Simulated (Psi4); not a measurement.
**Excited-state calculation of CH4N**

The run: excited-state calculation of CH4N, multiplicity 2, SMILES [CH2]N. Method and program: EOM-CCSD/DZ, RHF, DKH2 (Psi4 1.11).

The geometry comes from this level: PBE0-D4/def2-TZVP.

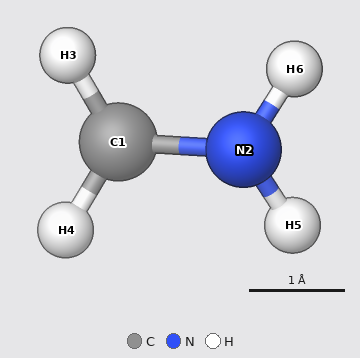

Figure 1. The input geometry (ball-and-stick view, seen at a tilt; atoms are numbered from 1 in the order of the input).

### Input (ch4n.dat)
```
memory 1.6 GB

molecule system {
  0 2
  C     -0.60452339    -1.07978951    -0.36925248
  N      0.69617510     1.02876690     0.48017941
  H     -2.42924293    -1.44186103     0.47734482
  H      0.52005263    -2.66999404    -0.98946060
  H      2.26842724     1.47134076    -0.49964359
  H     -0.37133118     2.57059445     0.81333812
  units au
  symmetry c1
}

set {
  basis           DZ
  reference       rhf
  roots_per_irrep [2]
  relativistic    dkh
  dkh_order       2
}

e, wfn = properties("eom-ccsd", properties=['oscillator_strength'], return_wfn=True)
print_variables()
```

Run on 1 thread of Intel Xeon @ 2.50GHz (Skylake/Cascade Lake), 64 GiB of memory available, shared host.

Command:
```bash
psi4 -n 1 ch4n.dat ch4n.out
```

### Log
```
Psi4 1.11 release

   => Loading Basis Set <=

    Name: DZ
    Role: ORBITAL
    Keyword: BASIS

         ---------------------------------------------------------
                                   SCF
                              RHF Reference
                        1 Threads,   1525 MiB Core
         ---------------------------------------------------------

  ==> Geometry <==

    Molecular point group: c1
    Full point group: C1

    Geometry (in Bohr), charge = 0, multiplicity = 2:

       Center              X                  Y                   Z               Mass
    ------------   -----------------  -----------------  -----------------  -----------------
         C           -0.687166093873    -1.125668872185    -0.438938771503    12.000000000000
         N            0.613532396127     0.982887537815     0.410493118497    14.003074004430
         H           -2.511885633873    -1.487740392185     0.407658528497     1.007825032230
         H            0.437409926127    -2.715873402185    -1.059146891503     1.007825032230
         H            2.185784536127     1.425461397815    -0.569329881503     1.007825032230
         H           -0.453973883873     2.524715087815     0.743651828497     1.007825032230

  Running in c1 symmetry.

  Rotational constants: A =      4.91969  B =      0.92588  C =      0.80036 [cm^-1]
  Rotational constants: A = 147488.73040  B =  27757.17966  C =  23994.31034 [MHz]
  Nuclear repulsion =   37.294117782314643

  Charge       = 0
  Multiplicity = 2
  Electrons    = 17
  Nalpha       = 9
  Nbeta        = 8

  ==> Algorithm <==

  SCF Algorithm Type is PK.
  DIIS enabled.
  MOM disabled.
  Fractional occupation disabled.
  Guess Type is SAD.
  Energy threshold   = 1.00e-10
  Density threshold  = 1.00e-10
  Integral threshold = 1.00e-12

  ==> Primary Basis <==

  Basis Set: DZ
    Blend: DZ
    Number of shells: 20
    Number of basis functions: 28
    Number of Cartesian functions: 28
    Spherical Harmonics?: false
    Max angular momentum: 1

RuntimeError:
Fatal Error: RHF: RHF reference is only for singlets.

Printing out the relevant lines from the Psithon --> Python processed input file:
    core.set_global_option("BASIS", "DZ")
    core.set_global_option("REFERENCE", "rhf")
    core.set_global_option("ROOTS_PER_IRREP", [2])
    core.set_global_option("RELATIVISTIC", "dkh")
    core.set_global_option("DKH_ORDER", 2)
--> e, wfn = properties("eom-ccsd", properties=['oscillator_strength'], return_wfn=True)
    print_variables()

!----------------------------------------------------------------------------------!
!                                                                                  !
! Fatal Error: RHF: RHF reference is only for singlets.                            !
!                                                                                  !
!----------------------------------------------------------------------------------!

    Psi4 run time: 0:00:00.16
```

### What the run reported

| quantity | value |
| --- | --- |
| outcome | refused by the program |

### Diagnosis

Some settings of this run were drawn to be unusual or wrong (reference set to RHF (from UHF)). The program refused the input: “Fatal Error: RHF: RHF reference is only for singlets.”

The Psi4 run behind this (6 atoms in its input) lasted 2.1 s of wall time on one thread of Intel Xeon Platinum 8175M (Skylake/Cascade Lake). The machine was shared, so the time is rough.
